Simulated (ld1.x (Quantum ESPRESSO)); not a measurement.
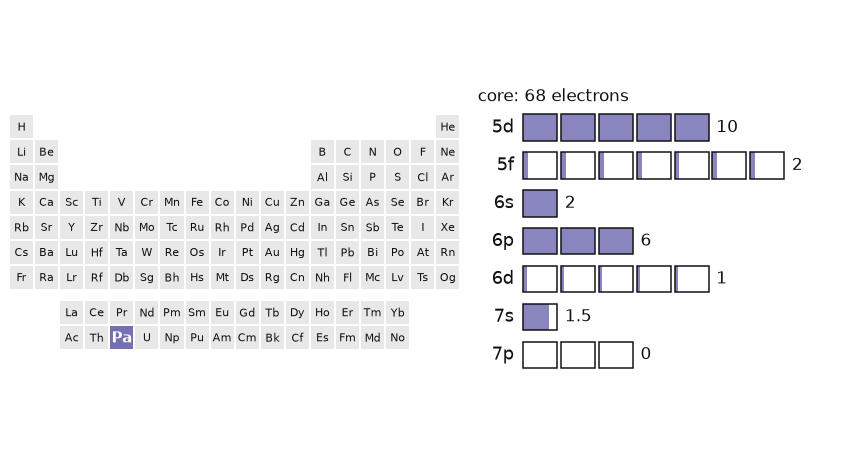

Left, the place of protactinium in the periodic table; right, the valence shells of the reference configuration: a box for each of the 2l + 1 orbitals, shaded by the share of the shell that is filled, with the electron count at the right.

Pseudopotential generation for Pa (part 1 of 2)

System: protactinium (Pa, Z = 91), core [Xe] 4f14, reference valence 5d10 5f2 6s2 6p6 6d1 7s1.5 7p0 (an ion of charge +0.5), valence charge 23.
Method: TM potential, PBE, fully relativistic, made with ld1.x (Quantum ESPRESSO) 7.5.

Input file:
```
 &input
   title='Pa', zed=91., rel=2, dft='PBE', iswitch=3,
   config='[Rn] 5f2 6d1 7s1.5 7p0', rel_dist='average',
   nld=7, rlderiv=3.10, eminld=-9.0, emaxld=5.0, deld=0.04
 /
 &inputp
   pseudotype=2, tm=.true., lloc=-2, rcloc=2.60,
   nlcc=.true.,
   file_pseudopw='Pa.UPF', file_wfcaegen='ae.wfc', file_wfcncgen='nc.wfc', file_beta='beta', file_chi='chi'
 /
4
6S  1  0   2.00   0.00  1.55  1.55  0.0
6P  2  1   6.00   0.00  2.85  2.85  0.0
5D  3  2  10.00   0.00  1.35  1.35  0.0
5F  4  3   2.00   0.00  1.15  1.15  0.0
 &test
   configts(1)='5d10 5f2 6s2 6p6 6d1 7s1.5 7p0'
 /
```

Input of the test run:
```
 &input
   title='Pa', zed=91., rel=2, dft='PBE', iswitch=2,
   config='[Rn] 5f2 6d1 7s1.5 7p0', rel_dist='average'
 /
 &test
   file_pseudo='Pa.UPF', nconf=8,
   configts(1)='5d10 5f2 6s2 6p6 6d1 7s1.5 7p0',
   configts(2)='5d10 5f2 6s2 6p6 6d1 7s2 7p0',
   configts(3)='5d10 5f2 6s2 6p6 6d1 7s1 7p0',
   configts(4)='5d10 5f2 6s2 6p6 6d1 7s0 7p0',
   configts(5)='5d10 5f2 6s2 6p6 6d1 7s1 7p1',
   configts(6)='5d10 5f2 6s2 6p6 6d0 7s2 7p1',
   configts(7)='5d10 5f1 6s2 6p6 6d1 7s2 7p0',
   configts(8)='5d10 5f2 6s1 6p6 6d1 7s2 7p0'
 /
```

Launched with:
```bash
ld1.x < Pa.in > Pa.out
```

The program's output:
```
     Program LD1 v.7.5
     --------------------------- All-electron run ----------------------------

     Pa
     dirac relativistic calculation

     atomic number is 91.00
     dft =PBE   lsd =0 sic =0 latt =0  beta=0.20 tr2=1.0E-14
     Exchange-correlation= PBE
                           (   1   4   3   4   0   0   0)
     mesh =1291 r(mesh) = 100.90107 a.u. xmin = -7.00 dx = 0.01250
     1 Ry =  13.60569312 eV, c = 137.03599908

     n l j   nl                  e(Ry)          e(Ha)          e(eV)
     Spin orbit split results
     1 0 0.5 1S 1( 2.00)     -8290.4059     -4145.2030   -112796.7187
     2 0 0.5 2S 1( 2.00)     -1541.9481      -770.9740    -20979.2725
     2 1 0.5 2P 1( 2.00)     -1485.9241      -742.9621    -20217.0277
     2 1 1.5 2P 1( 4.00)     -1219.3003      -609.6502    -16589.4258
     3 0 0.5 3S 1( 2.00)      -387.8414      -193.9207     -5276.8512
     3 1 0.5 3P 1( 2.00)      -362.4762      -181.2381     -4931.7394
     3 1 1.5 3P 1( 4.00)      -301.2209      -150.6104     -4098.3185
     4 0 0.5 4S 1( 2.00)       -98.2121       -49.1060     -1336.2437
     4 1 0.5 4P 1( 2.00)       -86.8397       -43.4198     -1181.5139
     4 1 1.5 4P 1( 4.00)       -70.9621       -35.4810      -965.4885
     3 2 1.5 3D 1( 4.00)      -261.0619      -130.5310     -3551.9284
     3 2 2.5 3D 1( 6.00)      -248.5701      -124.2851     -3381.9688
     5 0 0.5 5S 1( 2.00)       -21.7622       -10.8811      -296.0895
     5 1 0.5 5P 1( 2.00)       -17.3987        -8.6993      -236.7210
     5 1 1.5 5P 1( 4.00)       -13.7063        -6.8532      -186.4839
     4 2 1.5 4D 1( 4.00)       -52.8509       -26.4255      -719.0735
     4 2 2.5 4D 1( 6.00)       -49.9240       -24.9620      -679.2509
     6 0 0.5 6S 1( 2.00)        -3.5480        -1.7740       -48.2728
     5 2 1.5 5D 1( 4.00)        -7.3407        -3.6704       -99.8755
     5 2 2.5 5D 1( 6.00)        -6.7965        -3.3983       -92.4711
     4 3 2.5 4F 1( 6.00)       -26.1478       -13.0739      -355.7589
     4 3 3.5 4F 1( 8.00)       -25.3934       -12.6967      -345.4944
     6 1 0.5 6P 1( 2.00)        -2.3038        -1.1519       -31.3443
     6 1 1.5 6P 1( 4.00)        -1.7044        -0.8522       -23.1901
     5 3 2.5 5F 1( 0.86)        -0.4015        -0.2008        -5.4632
     5 3 3.5 5F 1( 1.14)        -0.3500        -0.1750        -4.7615
     6 2 1.5 6D 1( 0.40)        -0.3891        -0.1945        -5.2939
     6 2 2.5 6D 1( 0.60)        -0.3519        -0.1759        -4.7878
     7 0 0.5 7S 1( 1.50)        -0.4831        -0.2415        -6.5724
     7 1 0.5 7P 1( 0.00)        -0.2718        -0.1359        -3.6980
     7 1 1.5 7P 1( 0.00)        -0.2187        -0.1093        -2.9754
     Averaged results
     1 0     1S 1( 2.00)     -8290.4059     -4145.2030   -112796.7187
     2 0     2S 1( 2.00)     -1541.9481      -770.9740    -20979.2725
     2 1     2P 1( 6.00)     -1308.1749      -654.0875    -17798.6264
     3 0     3S 1( 2.00)      -387.8414      -193.9207     -5276.8512
     3 1     3P 1( 6.00)      -321.6393      -160.8196     -4376.1255
     4 0     4S 1( 2.00)       -98.2121       -49.1060     -1336.2437
     4 1     4P 1( 6.00)       -76.2546       -38.1273     -1037.4969
     3 2     3D 1(10.00)      -253.5668      -126.7834     -3449.9526
     5 0     5S 1( 2.00)       -21.7622       -10.8811      -296.0895
     5 1     5P 1( 6.00)       -14.9371        -7.4686      -203.2296
     4 2     4D 1(10.00)       -51.0948       -25.5474      -695.1800
     6 0     6S 1( 2.00)        -3.5480        -1.7740       -48.2728
     5 2     5D 1(10.00)        -7.0142        -3.5071       -95.4328
     4 3     4F 1(14.00)       -25.7167       -12.8583      -349.8935
     6 1     6P 1( 6.00)        -1.9042        -0.9521       -25.9082
     5 3     5F 1( 2.00)        -0.3721        -0.1860        -5.0622
     6 2     6D 1( 1.00)        -0.3668        -0.1834        -4.9902
     7 0     7S 1( 1.50)        -0.4831        -0.2415        -6.5724
     7 1     7P 1( 0.00)        -0.2364        -0.1182        -3.2163

     final scf error:  3.5E-15 reached in  31 iterations

     Etot =  -54603.834607 Ry,  -27301.917303 Ha, -742923.016997 eV

     Ekin =   66619.795648 Ry,   33309.897824 Ha,  906408.495504 eV
     Encl = -140675.711451 Ry,  -70337.855725 Ha,-1913990.559857 eV
     Eh   =   20390.201951 Ry,   10195.100976 Ha,  277422.830466 eV
     Exc  =    -938.120755 Ry,    -469.060378 Ha,  -12763.783110 eV

     normalization and overlap integrals

     s(1S/1S) =  1.000000  <r> =   0.0139  <r2> =    0.0003  r(max) =   0.0082
     s(2S/2S) =  1.000000  <r> =   0.0574  <r2> =    0.0040  r(max) =   0.0492
     s(2P/2P) =  1.000000  <r> =   0.0466  <r2> =    0.0028  r(max) =   0.0360
     s(2P/2P) =  1.000000  <r> =   0.0567  <r2> =    0.0039  r(max) =   0.0440
     s(3S/3S) =  1.000000  <r> =   0.1495  <r2> =    0.0257  r(max) =   0.1390
     s(3P/3P) =  1.000000  <r> =   0.1406  <r2> =    0.0232  r(max) =   0.1289
     s(3P/3P) =  1.000000  <r> =   0.1588  <r2> =    0.0293  r(max) =   0.1461
     s(4S/4S) =  1.000000  <r> =   0.3256  <r2> =    0.1198  r(max) =   0.3093
     s(4P/4P) =  1.000000  <r> =   0.3242  <r2> =    0.1198  r(max) =   0.3055
     s(4P/4P) =  1.000000  <r> =   0.3605  <r2> =    0.1476  r(max) =   0.3419
     s(3D/3D) =  1.000000  <r> =   0.1370  <r2> =    0.0220  r(max) =   0.1138
     s(3D/3D) =  1.000000  <r> =   0.1424  <r2> =    0.0237  r(max) =   0.1181
     s(5S/5S) =  1.000000  <r> =   0.6826  <r2> =    0.5210  r(max) =   0.6467
     s(5P/5P) =  1.000000  <r> =   0.7117  <r2> =    0.5689  r(max) =   0.6714
     s(5P/5P) =  1.000000  <r> =   0.7909  <r2> =    0.7021  r(max) =   0.7420
     s(4D/4D) =  1.000000  <r> =   0.3579  <r2> =    0.1476  r(max) =   0.3293
     s(4D/4D) =  1.000000  <r> =   0.3688  <r2> =    0.1566  r(max) =   0.3376
     s(6S/6S) =  1.000000  <r> =   1.5125  <r2> =    2.5555  r(max) =   1.3863
     s(5D/5D) =  1.000000  <r> =   0.8915  <r2> =    0.9030  r(max) =   0.7998
     s(5D/5D) =  1.000000  <r> =   0.9199  <r2> =    0.9617  r(max) =   0.8304
     s(4F/4F) =  1.000000  <r> =   0.3597  <r2> =    0.1518  r(max) =   0.2906
     s(4F/4F) =  1.000000  <r> =   0.3651  <r2> =    0.1563  r(max) =   0.2942
     s(6P/6P) =  1.000000  <r> =   1.6966  <r2> =    3.2360  r(max) =   1.5131
     s(6P/6P) =  1.000000  <r> =   1.9338  <r2> =    4.2116  r(max) =   1.7145
     s(5F/5F) =  1.000000  <r> =   1.5748  <r2> =    3.1528  r(max) =   1.1070
     s(5F/5F) =  1.000000  <r> =   1.6342  <r2> =    3.4286  r(max) =   1.1209
     s(6D/6D) =  1.000000  <r> =   3.0645  <r2> =   11.0380  r(max) =   2.3730
     s(6D/6D) =  1.000000  <r> =   3.2326  <r2> =   12.2994  r(max) =   2.4946
     s(7S/7S) =  1.000000  <r> =   3.9761  <r2> =   17.7570  r(max) =   3.4961
     s(7P/7P) =  1.000000  <r> =   5.0098  <r2> =   28.3545  r(max) =   4.2701
     s(7P/7P) =  1.000000  <r> =   5.6959  <r2> =   36.5760  r(max) =   4.8995

     ------------------------ End of All-electron run ------------------------

     --------------------- Generating NC pseudopotential ---------------------

      Generating local potential from pseudized AE potential:
      Matching radius rcloc =   2.6000
      Enforcing V''(0)=0 (lloc=-2)

      Local pseudo, rcloc= 2.623 Estimated cut-off energy=     4.72 Ry

      Computing core charge for nlcc:

       r > 0.65 : true rho core
       r < 0.65 : rho core = a sin(br)/r    a=  60.73  b=   3.74

      Integrated core pseudo-charge :  19.71

     Fully relativistic calculation: |psi|^2

     Wfc 6S LC norm =  0.99972439 SC norm =  0.00027555 missing  0.00000006

     Wfc 6P LC norm =  0.99978190 SC norm =  0.00021801 missing  0.00000010

     Wfc 6P LC norm =  0.99983164 SC norm =  0.00016764 missing  0.00000071

     Wfc 5D LC norm =  0.99930872 SC norm =  0.00069128 missing  0.00000000

     Wfc 5D LC norm =  0.99934569 SC norm =  0.00065431 missing  0.00000000

     Wfc 5F LC norm =  0.99973878 SC norm =  0.00026122 missing  0.00000001

     Wfc 5F LC norm =  0.99975288 SC norm =  0.00024594 missing  0.00000118

      Wfc   6S  rcut= 1.551  Using Troullier-Martins method

      Wfc   6P  rcut= 2.827  Using Troullier-Martins method

      Wfc   6P  rcut= 2.827  Using Troullier-Martins method

      Wfc   5D  rcut= 1.335  Using Troullier-Martins method

      Wfc   5D  rcut= 1.335  Using Troullier-Martins method

      Wfc   5F  rcut= 1.149  Using Troullier-Martins method

      Wfc   5F  rcut= 1.149  Using Troullier-Martins method

     ------------------- End of pseudopotential generation -------------------

     --------------------------- All-electron run ----------------------------

     Pa
     dirac relativistic calculation

     atomic number is 91.00
     dft =PBE   lsd =0 sic =0 latt =0  beta=0.20 tr2=1.0E-14
     Exchange-correlation= PBE
                           (   1   4   3   4   0   0   0)
     mesh =1291 r(mesh) = 100.90107 a.u. xmin = -7.00 dx = 0.01250
     1 Ry =  13.60569312 eV, c = 137.03599908

     n l j   nl                  e(Ry)          e(Ha)          e(eV)
     Spin orbit split results
     1 0 0.5 1S 1( 2.00)     -8290.4059     -4145.2030   -112796.7187
     2 0 0.5 2S 1( 2.00)     -1541.9481      -770.9740    -20979.2725
     2 1 0.5 2P 1( 2.00)     -1485.9241      -742.9621    -20217.0277
     2 1 1.5 2P 1( 4.00)     -1219.3003      -609.6502    -16589.4258
     3 0 0.5 3S 1( 2.00)      -387.8414      -193.9207     -5276.8512
     3 1 0.5 3P 1( 2.00)      -362.4762      -181.2381     -4931.7394
     3 1 1.5 3P 1( 4.00)      -301.2209      -150.6104     -4098.3185
     4 0 0.5 4S 1( 2.00)       -98.2121       -49.1060     -1336.2437
     4 1 0.5 4P 1( 2.00)       -86.8397       -43.4198     -1181.5139
     4 1 1.5 4P 1( 4.00)       -70.9621       -35.4810      -965.4885
     3 2 1.5 3D 1( 4.00)      -261.0619      -130.5310     -3551.9284
     3 2 2.5 3D 1( 6.00)      -248.5701      -124.2851     -3381.9688
     5 0 0.5 5S 1( 2.00)       -21.7622       -10.8811      -296.0895
     5 1 0.5 5P 1( 2.00)       -17.3987        -8.6993      -236.7210
     5 1 1.5 5P 1( 4.00)       -13.7063        -6.8532      -186.4839
     4 2 1.5 4D 1( 4.00)       -52.8509       -26.4255      -719.0735
     4 2 2.5 4D 1( 6.00)       -49.9240       -24.9620      -679.2509
     6 0 0.5 6S 1( 2.00)        -3.5480        -1.7740       -48.2728
     5 2 1.5 5D 1( 4.00)        -7.3407        -3.6704       -99.8755
     5 2 2.5 5D 1( 6.00)        -6.7965        -3.3983       -92.4711
     4 3 2.5 4F 1( 6.00)       -26.1478       -13.0739      -355.7589
     4 3 3.5 4F 1( 8.00)       -25.3934       -12.6967      -345.4944
     6 1 0.5 6P 1( 2.00)        -2.3038        -1.1519       -31.3443
     6 1 1.5 6P 1( 4.00)        -1.7044        -0.8522       -23.1901
     5 3 2.5 5F 1( 0.86)        -0.4015        -0.2008        -5.4632
     5 3 3.5 5F 1( 1.14)        -0.3500        -0.1750        -4.7615
     6 2 1.5 6D 1( 0.40)        -0.3891        -0.1945        -5.2939
     6 2 2.5 6D 1( 0.60)        -0.3519        -0.1759        -4.7878
     7 0 0.5 7S 1( 1.50)        -0.4831        -0.2415        -6.5724
     7 1 0.5 7P 1( 0.00)        -0.2718        -0.1359        -3.6980
     7 1 1.5 7P 1( 0.00)        -0.2187        -0.1093        -2.9754
     Averaged results
     1 0     1S 1( 2.00)     -8290.4059     -4145.2030   -112796.7187
     2 0     2S 1( 2.00)     -1541.9481      -770.9740    -20979.2725
     2 1     2P 1( 6.00)     -1308.1749      -654.0875    -17798.6264
     3 0     3S 1( 2.00)      -387.8414      -193.9207     -5276.8512
     3 1     3P 1( 6.00)      -321.6393      -160.8196     -4376.1255
     4 0     4S 1( 2.00)       -98.2121       -49.1060     -1336.2437
     4 1     4P 1( 6.00)       -76.2546       -38.1273     -1037.4969
     3 2     3D 1(10.00)      -253.5668      -126.7834     -3449.9526
     5 0     5S 1( 2.00)       -21.7622       -10.8811      -296.0895
     5 1     5P 1( 6.00)       -14.9371        -7.4686      -203.2296
     4 2     4D 1(10.00)       -51.0948       -25.5474      -695.1800
     6 0     6S 1( 2.00)        -3.5480        -1.7740       -48.2728
     5 2     5D 1(10.00)        -7.0142        -3.5071       -95.4328
     4 3     4F 1(14.00)       -25.7167       -12.8583      -349.8935
     6 1     6P 1( 6.00)        -1.9042        -0.9521       -25.9082
     5 3     5F 1( 2.00)        -0.3721        -0.1860        -5.0622
     6 2     6D 1( 1.00)        -0.3668        -0.1834        -4.9902
     7 0     7S 1( 1.50)        -0.4831        -0.2415        -6.5724
     7 1     7P 1( 0.00)        -0.2364        -0.1182        -3.2163

     final scf error:  3.5E-15 reached in  31 iterations

     Etot =  -54603.834607 Ry,  -27301.917303 Ha, -742923.016997 eV

     Ekin =   66619.795648 Ry,   33309.897824 Ha,  906408.495504 eV
     Encl = -140675.711451 Ry,  -70337.855725 Ha,-1913990.559857 eV
     Eh   =   20390.201951 Ry,   10195.100976 Ha,  277422.830466 eV
     Exc  =    -938.120755 Ry,    -469.060378 Ha,  -12763.783110 eV

     normalization and overlap integrals

     s(1S/1S) =  1.000000  <r> =   0.0139  <r2> =    0.0003  r(max) =   0.0082
     s(2S/2S) =  1.000000  <r> =   0.0574  <r2> =    0.0040  r(max) =   0.0492
     s(2P/2P) =  1.000000  <r> =   0.0466  <r2> =    0.0028  r(max) =   0.0360
     s(2P/2P) =  1.000000  <r> =   0.0567  <r2> =    0.0039  r(max) =   0.0440
     s(3S/3S) =  1.000000  <r> =   0.1495  <r2> =    0.0257  r(max) =   0.1390
     s(3P/3P) =  1.000000  <r> =   0.1406  <r2> =    0.0232  r(max) =   0.1289
     s(3P/3P) =  1.000000  <r> =   0.1588  <r2> =    0.0293  r(max) =   0.1461
     s(4S/4S) =  1.000000  <r> =   0.3256  <r2> =    0.1198  r(max) =   0.3093
     s(4P/4P) =  1.000000  <r> =   0.3242  <r2> =    0.1198  r(max) =   0.3055
     s(4P/4P) =  1.000000  <r> =   0.3605  <r2> =    0.1476  r(max) =   0.3419
     s(3D/3D) =  1.000000  <r> =   0.1370  <r2> =    0.0220  r(max) =   0.1138
     s(3D/3D) =  1.000000  <r> =   0.1424  <r2> =    0.0237  r(max) =   0.1181
     s(5S/5S) =  1.000000  <r> =   0.6826  <r2> =    0.5210  r(max) =   0.6467
     s(5P/5P) =  1.000000  <r> =   0.7117  <r2> =    0.5689  r(max) =   0.6714
     s(5P/5P) =  1.000000  <r> =   0.7909  <r2> =    0.7021  r(max) =   0.7420
     s(4D/4D) =  1.000000  <r> =   0.3579  <r2> =    0.1476  r(max) =   0.3293
     s(4D/4D) =  1.000000  <r> =   0.3688  <r2> =    0.1566  r(max) =   0.3376
     s(6S/6S) =  1.000000  <r> =   1.5125  <r2> =    2.5555  r(max) =   1.3863
     s(5D/5D) =  1.000000  <r> =   0.8915  <r2> =    0.9030  r(max) =   0.7998
     s(5D/5D) =  1.000000  <r> =   0.9199  <r2> =    0.9617  r(max) =   0.8304
     s(4F/4F) =  1.000000  <r> =   0.3597  <r2> =    0.1518  r(max) =   0.2906
     s(4F/4F) =  1.000000  <r> =   0.3651  <r2> =    0.1563  r(max) =   0.2942
     s(6P/6P) =  1.000000  <r> =   1.6966  <r2> =    3.2360  r(max) =   1.5131
     s(6P/6P) =  1.000000  <r> =   1.9338  <r2> =    4.2116  r(max) =   1.7145
     s(5F/5F) =  1.000000  <r> =   1.5748  <r2> =    3.1528  r(max) =   1.1070
     s(5F/5F) =  1.000000  <r> =   1.6342  <r2> =    3.4286  r(max) =   1.1209
     s(6D/6D) =  1.000000  <r> =   3.0645  <r2> =   11.0380  r(max) =   2.3730
     s(6D/6D) =  1.000000  <r> =   3.2326  <r2> =   12.2994  r(max) =   2.4946
     s(7S/7S) =  1.000000  <r> =   3.9761  <r2> =   17.7570  r(max) =   3.4961
     s(7P/7P) =  1.000000  <r> =   5.0098  <r2> =   28.3545  r(max) =   4.2701
     s(7P/7P) =  1.000000  <r> =   5.6959  <r2> =   36.5760  r(max) =   4.8995

     ------------------------ End of All-electron run ------------------------

     Computing logarithmic derivative in   3.10468

       Warning: n=3, l=2 expected 0 nodes, found 1
       Setting wfc to zero for this iteration
       (This warning will only be printed once per wavefunction)

     Computing logarithmic derivative in   3.10468
     Computing the partial wave expansion
     R is outside the sphere for l=    0 j= 0.50
     R is outside the sphere for l=    1 j= 0.50
     R is outside the sphere for l=    1 j= 1.50
     R is outside the sphere for l=    2 j= 1.50
     R is outside the sphere for l=    2 j= 2.50
     R is outside the sphere for l=    3 j= 2.50
     R is outside the sphere for l=    3 j= 3.50

     ---------------------- Testing the pseudopotential ----------------------

     Pa
     dirac relativistic calculation

     atomic number is 91.00   valence charge is 23.00
     dft =PBE   lsd =0 sic =0 latt =0  beta=0.20 tr2=1.0E-14
     mesh =1291 r(mesh) = 100.90107 xmin = -7.00 dx = 0.01250

     n l  j  nl             e AE (Ry)       e PS (Ry)    De AE-PS (Ry)
     3 2 1.5 5D   1( 4.00)       -7.34071       -7.34071        0.00000
     3 2 2.5 5D   1( 6.00)       -6.79650       -6.79655        0.00005
     4 3 2.5 5F   1( 0.86)       -0.40154       -0.40116       -0.00038
     4 3 3.5 5F   1( 1.14)       -0.34996       -0.34992       -0.00004
     1 0 0.5 6S   1( 2.00)       -3.54798       -3.54802        0.00003
     2 1 0.5 6P   1( 2.00)       -2.30377       -2.30377       -0.00000
     2 1 1.5 6P   1( 4.00)       -1.70444       -1.70444        0.00000
     4 2 1.5 6D   1( 0.40)       -0.38909       -0.21958       -0.16951  !
     4 2 2.5 6D   1( 0.60)       -0.35190       -0.21220       -0.13970  !
     2 0 0.5 7S   1( 1.50)       -0.48306       -0.56550        0.08244  !
     3 1 0.5 7P   1( 0.00)       -0.27180       -0.27407        0.00227
     3 1 1.5 7P   1( 0.00)       -0.21869       -0.22378        0.00509  !

     eps = 4.9E-16  iter = 18

     Etot =  -54603.834607 Ry,  -27301.917303 Ha, -742923.016997 eV
     Etotps =  -447.461348 Ry,    -223.730674 Ha,   -6088.021780 eV

     Ekin =     170.152241 Ry,      85.076120 Ha,    2315.039171 eV
     Encl =    -653.360995 Ry,    -326.680498 Ha,   -8889.429200 eV
     Ehrt =     312.442662 Ry,     156.221331 Ha,    4250.998979 eV
     Ecxc =     -92.122815 Ry,     -46.061408 Ha,   -1253.394757 eV
     (Ecc =     -50.558448 Ry,     -25.279224 Ha,    -687.882722 eV)
     Epseu=    -184.572440 Ry,     -92.286220 Ha,   -2511.235974 eV

     ---------------------- End of pseudopotential test ----------------------
```

Output of the test run (extracts):
```
     ---------------------- Testing the pseudopotential ----------------------

     Pa
     dirac relativistic calculation

     atomic number is 91.00   valence charge is 23.00
     dft =PBE   lsd =0 sic =0 latt =0  beta=0.20 tr2=1.0E-14
     mesh =1291 r(mesh) = 100.90107 xmin = -7.00 dx = 0.01250

     n l  j  nl             e AE (Ry)       e PS (Ry)    De AE-PS (Ry)
     3 2 1.5 5D   1( 4.00)       -7.34071       -7.34071        0.00000
     3 2 2.5 5D   1( 6.00)       -6.79650       -6.79655        0.00005
     4 3 2.5 5F   1( 0.86)       -0.40154       -0.40116       -0.00038
     4 3 3.5 5F   1( 1.14)       -0.34996       -0.34992       -0.00004
     1 0 0.5 6S   1( 2.00)       -3.54798       -3.54802        0.00003
     2 1 0.5 6P   1( 2.00)       -2.30377       -2.30377       -0.00000
     2 1 1.5 6P   1( 4.00)       -1.70444       -1.70444        0.00000
     4 2 1.5 6D   1( 0.40)       -0.38909       -0.21958       -0.16951  !
     4 2 2.5 6D   1( 0.60)       -0.35190       -0.21220       -0.13970  !
     2 0 0.5 7S   1( 1.50)       -0.48306       -0.56550        0.08244  !
     3 1 0.5 7P   1( 0.00)       -0.27180       -0.27407        0.00227
     3 1 1.5 7P   1( 0.00)       -0.21869       -0.22378        0.00509  !

     eps = 5.2E-16  iter = 18

     Etot =  -54603.834607 Ry,  -27301.917303 Ha, -742923.016997 eV
     Etotps =  -447.461348 Ry,    -223.730674 Ha,   -6088.021780 eV

     Ekin =     170.152241 Ry,      85.076120 Ha,    2315.039171 eV
     Encl =    -653.360995 Ry,    -326.680498 Ha,   -8889.429200 eV
     Ehrt =     312.442662 Ry,     156.221331 Ha,    4250.998980 eV
     Ecxc =     -92.122815 Ry,     -46.061408 Ha,   -1253.394757 eV
     (Ecc =     -50.558448 Ry,     -25.279224 Ha,    -687.882722 eV)
     Epseu=    -184.572440 Ry,     -92.286220 Ha,   -2511.235974 eV

     ---------------------- End of pseudopotential test ----------------------
```

(Continued in part 2.) Outcome of the run: generated, with a spurious state above the valence levels; the Bessel test doesn't meet the 6d3/2 level; the pseudo-atom misses its reference levels by up to 2.31 eV (6d, which has no pseudo-wave of its own); ld1.x warns of wrong node counts.

Time and hardware: the calculation behind this needed 3.1 s (wall time) on one thread (processor not recorded).
